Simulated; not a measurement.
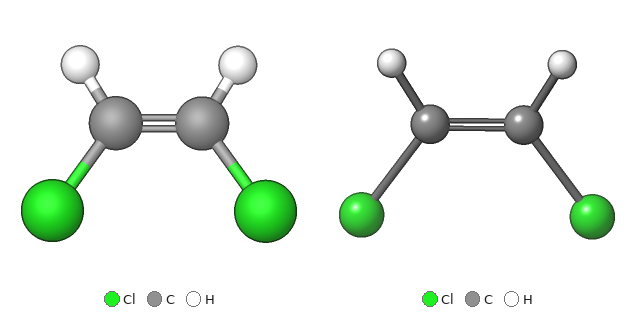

The same structure drawn twice, from different directions.

What does the picture show?

Formula C2H2Cl2. As SMILES it reads `Cl/C=C\Cl`. It has no ring. Among its groups: alkene, C–Cl bond. The point group is C2v. All atoms lie on one plane. Coordination: 2 C trigonal planar.

More results for the same structure follow; atom numbers are the same in all pictures, views and colours differ. The geometry was computed by an optimisation with PBE0-D4/def2-TZVP.

**Geometry**

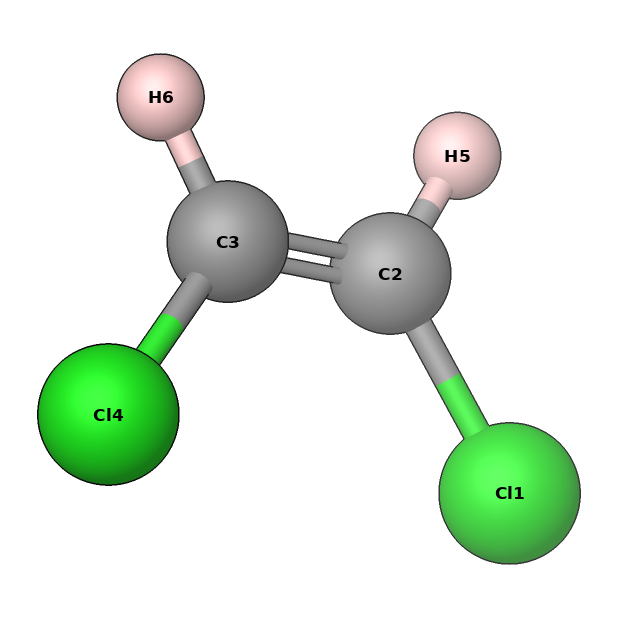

Atoms fade into the background with distance from the viewer.

Find the stereocentres and stereogenic double bonds.

Answer. Double bonds: C2=C3.

Assign CIP descriptors.

Answer. C2=C3: Z.

**Electronic properties**

Level of theory: RKS r2SCAN0-D4/def2-TZVPP.

What is the HOMO–LUMO gap?

Answer. 7.12 eV.

Estimate the HOMO energy (Kohn–Sham orbital).

Answer. −7.52 eV.

**Dipole moment**

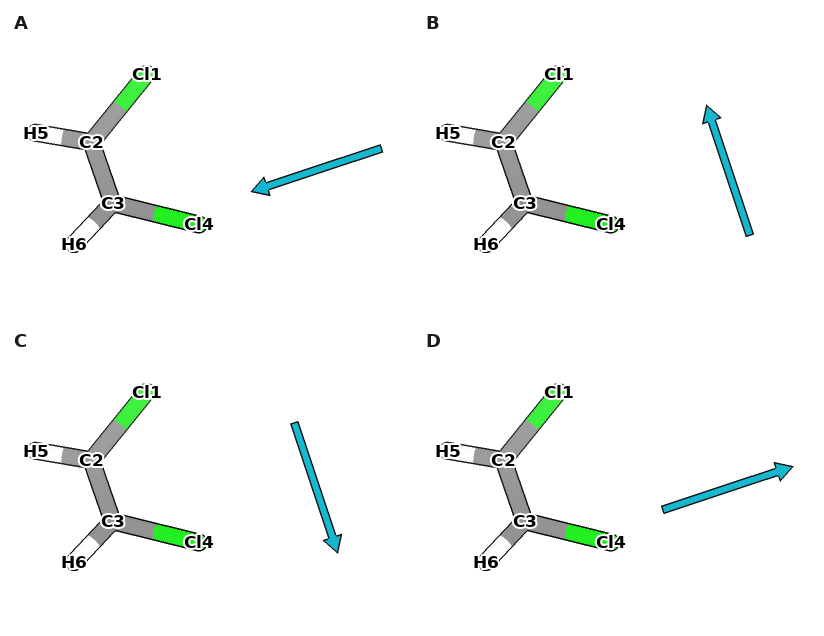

The same molecule four times, each with an arrow. Properties computed with RKS PBE0-D4/def2-TZVP.

Which arrow points along the dipole moment, from the negative to the positive end?

Answer. A. The dipole moment is 1.81 D; it points from the side of Cl1, Cl4 to the side of H5, H6 (the outermost atoms at the two ends).

**Charges**

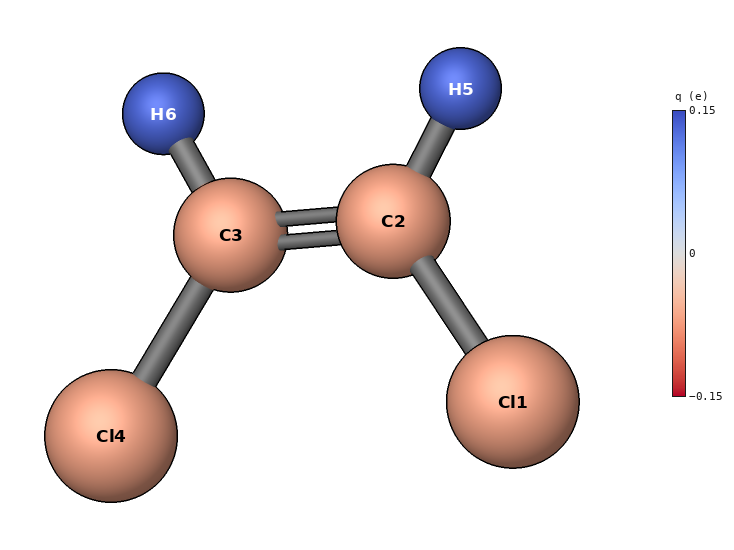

Atoms are coloured by their Mulliken charges. Level of theory: RKS B3LYP-D4/def2-TZVPP.

List the Mulliken charges.

```json
{"atom": "Cl1", "value (e)": "−0.06"}
{"atom": "C2", "value (e)": "−0.07"}
{"atom": "C3", "value (e)": "−0.07"}
{"atom": "Cl4", "value (e)": "−0.06"}
{"atom": "H5", "value (e)": "0.13"}
{"atom": "H6", "value (e)": "0.13"}
```

Mulliken values depend strongly on the basis set and can even reverse the polarity of a bond.

Wall time of the runs with 6 atoms in the input: B3LYP-D4/def2-TZVPP single point, 1.6 s; r2SCAN0-D4/def2-TZVPP single point, 1.9 s; PBE0-D4/def2-TZVP relaxation, 8 s. They ran on 4 threads of Arm Neoverse V2. Launch command: `dft run in.yaml --threads 4 --pin off --events-out ev --progress --plain --max-ram 10444MiB`. This isn't a like-for-like benchmark. The hosts were shared, so the times are rough. The program was a development build.
